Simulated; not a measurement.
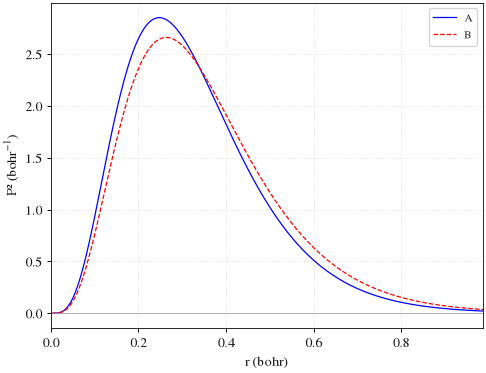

Two nuclei with the same 19 electrons, [Ar] 4s1 (high spin), were computed: Ca⁺; K. Computed with the in-house radial solver: non-relativistic Kohn-Sham, exchange-only LDA, spin-polarised, spherical densities, point nucleus.

The plot shows P² of the 2p up orbital in both runs.

Q: Which curve belongs to which run?

Answer: A is Ca⁺ (⟨r⟩ = 0.329 bohr, eigenvalue −339.3 eV); B is K (⟨r⟩ = 0.352 bohr, eigenvalue −278.0 eV). The larger nuclear charge pulls the orbital in.

Cost: of two timed runs behind this, the shorter took 2.6 s of wall time and the longer 4 s, on one thread (processor not recorded).
